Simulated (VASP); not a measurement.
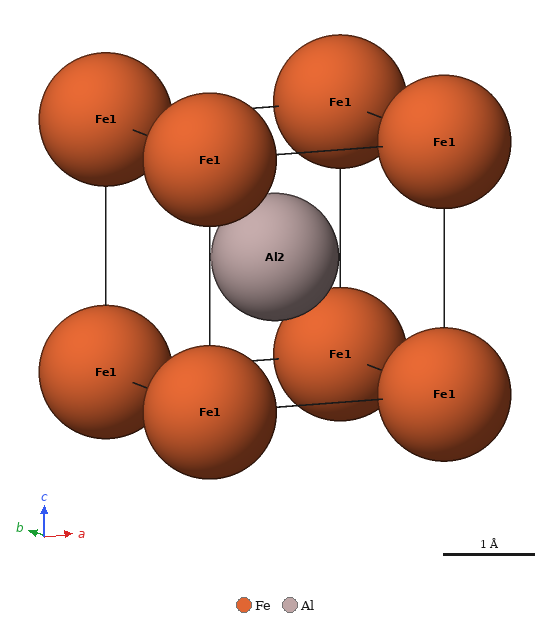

Fig. 1: The structure as given in the input (spheres-only view of the cell of the calculation, seen slightly off an axis; atoms are numbered from 1 in the order of the input).

# Run report: AlFe, geometry relaxation (part 1 of 2)

System: AlFe (Pm-3m, 2 atoms in the cell).
Method: Kohn-Sham DFT of a periodic cell, r2SCAN with rVV10, VASP PAW PBE potentials, recommended, no spin polarisation (VASP 6.6.1).

The structure was built on a prototype by a generator; it need not be a known phase. It belongs to a series of runs on one base structure; here: ladder = r2scan-rvv10.

## INCAR
```
PREC = Accurate ; ENCUT = 600
EDIFF = 1E-6 ; ISMEAR = 1
SIGMA = 0.1 ; LREAL = False
LASPH = True ; NELM = 120
ALGO = Normal ; ISIF = 3
LWAVE = False ; LCHARG = False
METAGGA = R2SCAN ; LMIXTAU = True
LUSE_VDW = True ; IVDW_NL = 2
BPARAM = 11.95 ; CPARAM = 0.0093
IBRION = 2 ; NSW = 60
EDIFFG = -0.005
```

## KPOINTS
```
regular mesh
0
Gamma
  14 14 14
```

## POSCAR
```
AlFe
1.0
    2.8400000000      0.0000000000      0.0000000000
    0.0000000000      2.8400000000      0.0000000000
    0.0000000000      0.0000000000      2.8400000000
Fe Al
1 1
Direct
    0.0000000000      0.0000000000      0.0000000000
    0.5000000000      0.5000000000      0.5000000000
```

Machine: 1 thread of Intel Xeon (Granite Rapids), 176 GiB of memory available, shared host.

Launched with:
```bash
cat potpaw_PBE.64/Fe/POTCAR potpaw_PBE.64/Al/POTCAR > POTCAR
mpirun -np 1 vasp_std > vasp.out
```

## OSZICAR
```
N       E                     dE             d eps       ncg     rms          rms(c)
DAV:   1     0.273491065131E+02    0.27349E+02   -0.56981E+03  2168   0.143E+03
DAV:   2    -0.231383858567E+02   -0.50487E+02   -0.48340E+02  2164   0.194E+02
DAV:   3    -0.245892351653E+02   -0.14508E+01   -0.14179E+01  2577   0.465E+01
DAV:   4    -0.246168930860E+02   -0.27658E-01   -0.27627E-01  2721   0.562E+00
DAV:   5    -0.246175489480E+02   -0.65586E-03   -0.65583E-03  2636   0.795E-01    0.164E+01
DAV:   6    -0.253442258042E+02   -0.72668E+00   -0.87016E+01  2457   0.161E+02    0.190E+01
DAV:   7    -0.210372675262E+02    0.43070E+01   -0.39658E+01  2432   0.896E+01    0.287E+00
DAV:   8    -0.210473877406E+02   -0.10120E-01   -0.18600E-01  2216   0.448E+00    0.215E+00
DAV:   9    -0.210436194099E+02    0.37683E-02   -0.21682E-01  2500   0.858E+00    0.834E-01
DAV:  10    -0.210358930767E+02    0.77263E-02   -0.81177E-02  2441   0.525E+00    0.196E-01
DAV:  11    -0.210370313877E+02   -0.11383E-02   -0.23718E-02  2306   0.290E+00    0.307E-01
DAV:  12    -0.210375363753E+02   -0.50499E-03   -0.75930E-03  2295   0.162E+00    0.310E-02
DAV:  13    -0.210376037041E+02   -0.67329E-04   -0.19879E-04  2854   0.191E-01    0.215E-02
DAV:  14    -0.210376083659E+02   -0.46618E-05   -0.71669E-06  2481   0.366E-02    0.134E-02
DAV:  15    -0.210376072182E+02    0.11477E-05   -0.21516E-06  2089   0.198E-02    0.314E-03
DAV:  16    -0.210376076117E+02   -0.39347E-06   -0.37088E-07  1105   0.992E-03
   1 F= -.21037608E+02 E0= -.21037429E+02  d E =-.210376E+02
       N       E                     dE             d eps       ncg     rms          rms(c)
DAV:   1    -0.210436511552E+02   -0.60439E-02   -0.11187E-01  2262   0.676E+00    0.719E-01
DAV:   2    -0.210476358221E+02   -0.39847E-02   -0.20049E-01  2509   0.742E+00    0.807E-01
DAV:   3    -0.210376033252E+02    0.10032E-01   -0.69330E-02  2532   0.438E+00    0.751E-02
DAV:   4    -0.210375396213E+02    0.63704E-04   -0.27602E-04  2238   0.179E-01    0.308E-02
DAV:   5    -0.210375270492E+02    0.12572E-04   -0.11684E-04  2727   0.176E-01    0.112E-02
DAV:   6    -0.210375263712E+02    0.67795E-06   -0.54297E-05  2383   0.137E-01    0.126E-02
DAV:   7    -0.210375223345E+02    0.40367E-05   -0.18645E-05  2313   0.775E-02    0.810E-04
DAV:   8    -0.210375227340E+02   -0.39955E-06   -0.26198E-07  1094   0.618E-03
   2 F= -.21037523E+02 E0= -.21037348E+02  d E =0.848776E-04
       N       E                     dE             d eps       ncg     rms          rms(c)
DAV:   1    -0.210397750810E+02   -0.22527E-02   -0.38068E-02  2260   0.395E+00    0.418E-01
DAV:   2    -0.210412159757E+02   -0.14409E-02   -0.68928E-02  2547   0.433E+00    0.474E-01
DAV:   3    -0.210377473708E+02    0.34686E-02   -0.23433E-02  2523   0.256E+00    0.443E-02
DAV:   4    -0.210377321132E+02    0.15258E-04   -0.95274E-05  2242   0.111E-01    0.198E-02
DAV:   5    -0.210377296944E+02    0.24188E-05   -0.46234E-05  2607   0.112E-01    0.622E-03
DAV:   6    -0.210377316620E+02   -0.19676E-05   -0.17821E-05  2338   0.783E-02    0.767E-03
DAV:   7    -0.210377308487E+02    0.81329E-06   -0.79448E-06  2128   0.505E-02
   3 F= -.21037731E+02 E0= -.21037554E+02  d E =-.123237E-03
       N       E                     dE             d eps       ncg     rms          rms(c)
DAV:   1    -0.210377625995E+02   -0.30938E-04   -0.56190E-04  2276   0.478E-01    0.513E-02
DAV:   2    -0.210377809875E+02   -0.18388E-04   -0.10278E-03  2541   0.529E-01    0.579E-02
DAV:   3    -0.210377304354E+02    0.50552E-04   -0.35338E-04  2540   0.313E-01    0.553E-03
DAV:   4    -0.210377296627E+02    0.77268E-06   -0.13057E-06  1772   0.126E-02
   4 F= -.21037730E+02 E0= -.21037553E+02  d E =-.122051E-03
```

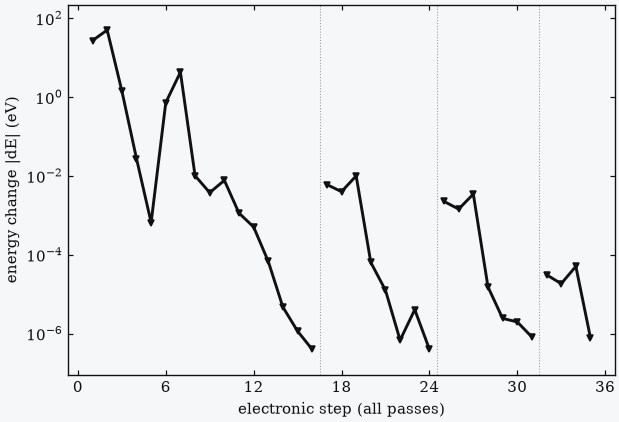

Fig. 2: Convergence of the self-consistent field: energy change |dE| against the electronic step. Each stretch between dotted lines is the SCF of one geometry step of a relaxation. The 4 ionic steps take 4 to 16 electronic steps each. The density is held fixed in the first few steps, and dE rises again when its update begins.

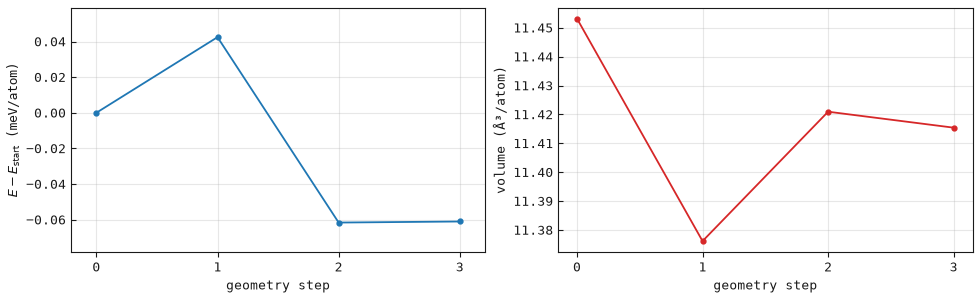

Fig. 3: Progress of the relaxation, step by step (steps are counted from 0). After 3 geometry steps the energy has fallen by 0.1 meV per atom. All forces vanish by symmetry, so only the cell relaxes. The atoms keep their places relative to the cell (all moves are under 0.005 Å). 

## Parts of OUTCAR
```
PREC = Accurate
   ENCUT = 600
   EDIFF = 1E-6
   ISMEAR = 1
   LREAL = False
   LASPH = True
   NELM = 120
   ISIF = 3
   METAGGA = R2SCAN
   IVDW_NL = 2
   BPARAM = 11.95
   IBRION = 2
   NSW = 60
   EDIFFG = -0.005

 ion  position               nearest neighbor table
   1  0.000  0.000  0.000-   2 2.46   2 2.46   2 2.46   2 2.46   2 2.46   2 2.46   2 2.46   2 2.46

   2  0.500  0.500  0.500-   1 2.46   1 2.46   1 2.46   1 2.46   1 2.46   1 2.46   1 2.46   1 2.46

  LATTYP: Found a simple cubic cell.
 ALAT       =     2.8400000000

  Lattice vectors:

 A1 = (   2.8400000000,   0.0000000000,   0.0000000000)
 A2 = (   0.0000000000,   2.8400000000,   0.0000000000)
 A3 = (   0.0000000000,   0.0000000000,   2.8400000000)

Analysis of symmetry for initial positions (statically):
=====================================================================
 Subroutine PRICEL returns:
 Original cell was already a primitive cell.

 Routine SETGRP: Setting up the symmetry group for a
 simple cubic supercell.

 Subroutine GETGRP returns: Found 48 space group operations
 (whereof 48 operations were pure point group operations)
 out of a pool of 48 trial point group operations.

The static configuration has the point symmetry O_h .

Analysis of symmetry for dynamics (positions and initial velocities):
=====================================================================
 Subroutine PRICEL returns:
 Original cell was already a primitive cell.

 Routine SETGRP: Setting up the symmetry group for a
 simple cubic supercell.

 Subroutine GETGRP returns: Found 48 space group operations
 (whereof 48 operations were pure point group operations)
 out of a pool of 48 trial point group operations.

The dynamic configuration has the point symmetry O_h .

 Subroutine INISYM returns: Found 48 space group operations
 (whereof 48 operations are pure point group operations),
 and found     1 'primitive' translations

----------------------------------------------------------------------------------------

                                     Primitive cell

  volume of cell :      22.9063

  direct lattice vectors                    reciprocal lattice vectors
     2.840000000  0.000000000  0.000000000     0.352112676  0.000000000  0.000000000
     0.000000000  2.840000000  0.000000000     0.000000000  0.352112676  0.000000000
     0.000000000  0.000000000  2.840000000     0.000000000  0.000000000  0.352112676

  length of vectors
     2.840000000  2.840000000  2.840000000     0.352112676  0.352112676  0.352112676

  position of ions in fractional coordinates (direct lattice)
     0.000000000  0.000000000  0.000000000
     0.500000000  0.500000000  0.500000000

  ion indices of the primitive-cell ions
   primitive index   ion index
                 1           1
                 2           2

----------------------------------------------------------------------------------------

 KPOINTS: regular mesh

Automatic generation of k-mesh.
 Grid dimensions read from file:
 generate k-points for:   14   14   14

 Generating k-lattice:

  Cartesian coordinates                     Fractional coordinates (reciprocal lattice)
     0.025150905  0.000000000  0.000000000     0.071428571  0.000000000  0.000000000
     0.000000000  0.025150905  0.000000000     0.000000000  0.071428571  0.000000000
     0.000000000  0.000000000  0.025150905     0.000000000  0.000000000  0.071428571

  Length of vectors
     0.025150905  0.025150905  0.025150905

  Shift w.r.t. Gamma in fractional coordinates (k-lattice)
     0.000000000  0.000000000  0.000000000

 Subroutine IBZKPT returns following result:
 ===========================================

 Found    120 irreducible k-points:

 Following reciprocal coordinates:
            Coordinates               Weight
  0.000000  0.000000  0.000000      1.000000
  0.071429  0.000000  0.000000      6.000000
  0.142857  0.000000  0.000000      6.000000
  0.214286  0.000000  0.000000      6.000000
  0.285714  0.000000  0.000000      6.000000
  0.357143  0.000000  0.000000      6.000000
  0.428571  0.000000  0.000000      6.000000
  0.500000  0.000000  0.000000      3.000000
  0.071429  0.071429  0.000000     12.000000
  0.142857  0.071429  0.000000     24.000000
  0.214286  0.071429  0.000000     24.000000
  0.285714  0.071429  0.000000     24.000000
  0.357143  0.071429  0.000000     24.000000
  0.428571  0.071429  0.000000     24.000000
  0.500000  0.071429  0.000000     12.000000
  0.142857  0.142857  0.000000     12.000000
  0.214286  0.142857  0.000000     24.000000
  0.285714  0.142857  0.000000     24.000000
  0.357143  0.142857  0.000000     24.000000
  0.428571  0.142857  0.000000     24.000000
  0.500000  0.142857  0.000000     12.000000
  0.214286  0.214286  0.000000     12.000000
  0.285714  0.214286  0.000000     24.000000
  0.357143  0.214286  0.000000     24.000000
 [... further k-points ...]
   k-points           NKPTS =    120   k-points in BZ     NKDIM =    120   number of bands    NBANDS=      9
   number of dos      NEDOS =    301   number of ions     NIONS =      2
   total plane-waves  NPLWV =  13824
   dimension x,y,z NGX =    24 NGY =   24 NGZ =   24
   dimension x,y,z NGXF=    48 NGYF=   48 NGZF=   48
   ions per type =               1   1
   NGX,Y,Z   is equivalent  to a cutoff of  14.05, 14.05, 14.05 a.u.
   NGXF,Y,Z  is equivalent  to a cutoff of  28.10, 28.10, 28.10 a.u.
 SYSTEM =  unknown system
   PREC   = accura    normal or accurate (medium, high low for compatibility)
   ISTART =      0    job   : 0-new  1-cont  2-samecut
   ICHARG =      2    charge: 1-file 2-atom 10-const
   ISPIN  =      1    spin polarized calculation?
   LNONCOLLINEAR =      F non collinear calculations
   LSORBIT =      F    spin-orbit coupling
   LASPH  =      T    aspherical Exc in radial PAW
   ENCUT  =  600.0 eV  44.10 Ry    6.64 a.u.   5.67  5.67  5.67*2*pi/ulx,y,z
   NELM   =    120;   NELMIN=  2; NELMDL= -5     # of ELM steps
   EDIFF  = 0.1E-05   stopping-criterion for ELM
   LREAL  =      F    real-space projection
   EDIFFG = -.5E-02   stopping-criterion for IOM
   NSW    =     60    number of steps for IOM
   IBRION =      2    ionic relax: 0-MD 1-quasi-New 2-CG
   NFREE  =      1    steps in history (QN), initial steepest desc. (CG)
   ISIF   =      3    stress and relaxation
   ISYM   =      2    0-nonsym 1-usesym 2-fastsym
   POTIM  = 0.5000    time-step for ionic-motion
   TEBEG  =    0.0;   TEEND  =   0.0 temperature during run
   PSTRESS=    0.0 pullay stress
   NELECT =      11.0000    total number of electrons
   NUPDOWN=      -1.0000    fix difference up-down
   EMIN   =  10.00;   EMAX   =-10.00  energy-range for DOS
   EFERMI =   0.00;   METHOD = LEGACY
   ISMEAR =     1;   SIGMA  =   0.10  broadening in eV -4-tet -1-fermi 0-gaus
   EFERMI_NEDOS =   21; number of points for ismear=-14 and -15
   IALGO  =     38    algorithm
   IMIX   =      4    mixing-type and parameters
     AMIX     =   0.40;   BMIX     =  1.00
     AMIX_MAG =   1.60;   BMIX_MAG =  1.00
  volume/ion in A,a.u.               =      11.45        77.29
  Fermi-wavevector in a.u.,A,eV,Ry     =   1.281998  2.422625 22.361436  1.643519
  Thomas-Fermi vector in A             =   2.414335
   LORBIT       =      0    0 simple, 1 ext, 2 COOP (PROOUT), +10 PAW based schemes
   METAGGA = R2SCAN    functional components
   LHFCALC =     F    Hartree Fock is set to
   AEXX    =    0.0000 exact exchange contribution
   IVDW_NL    =     2    kernel type
   BPARAM     =11.9500
   IVDW    =     0    specifies the selected vdW correction
   LEPSILON=     F    determine dielectric tensor
   LRPA    =     F    only Hartree local field effects (RPA)
 conjugate gradient relaxation of ions
 non-spin polarized calculation
 Methfessel and Paxton  Order N= 1 SIGMA  =   0.10
  energy-cutoff  :      600.00
  volume of cell :       22.91
 maximum number of plane-waves:       784
 NGX is ok and might be reduce to    24
   NGX = 11   NGY = 11   NGZ = 11

--------------------------------------- Ionic step        1  -------------------------------------------

 number of electron      11.0000004 magnetization
```

Cost: the VASP run behind this (2 atoms in its input) needed 99 s on one MPI rank of Intel Xeon 6975P-C (Granite Rapids). The machine was shared with other jobs, which can slow a run.
